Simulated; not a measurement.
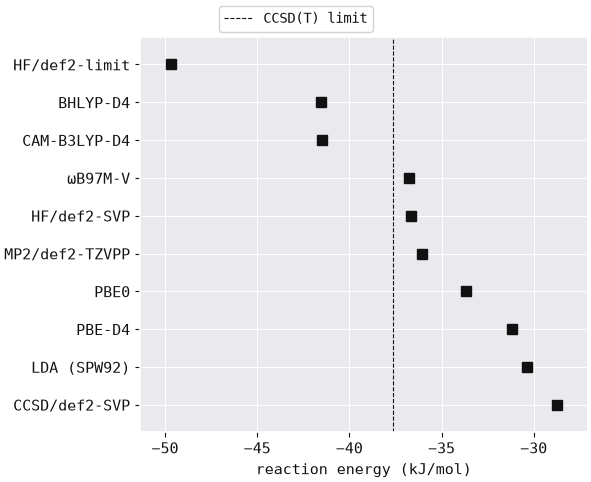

Electronic reaction energy of AlSiNH₅Cl ([SiH3][NH][AlH][Cl]) + BH₂O₂Cl (OB(O)Cl) → BSiH₄O₂Cl (OB(Cl)O[SiH3]) + AlNH₃Cl ([NH2][AlH][Cl]) (SMILES in brackets) at several levels (functionals in def2-TZVPP unless a basis is named), isolated molecules at PBE0-D4 triple-zeta geometries, minima by their frequencies, no zero-point or thermal terms. The line is frozen-core CCSD(T) at the basis limit (MP2 extrapolated from triple and quadruple zeta, plus CCSD(T) less MP2 in a smaller set). No dispersion term is added to PBE0. The distance of HF/def2-SVP, MP2/def2-TZVPP and CCSD/def2-SVP to the limit includes basis error.

### What range do the values span, the line included?

From −49.7 kJ/mol (HF/def2-limit) to −28.8 kJ/mol (CCSD/def2-SVP).

### Which level comes closest to the line (CCSD(T) limit), and which misses most?

Closest ωB97M-V (−36.7 kJ/mol), against −37.6 kJ/mol; farthest HF/def2-limit (−49.7 kJ/mol).

Note: one conformer of each flexible molecule.
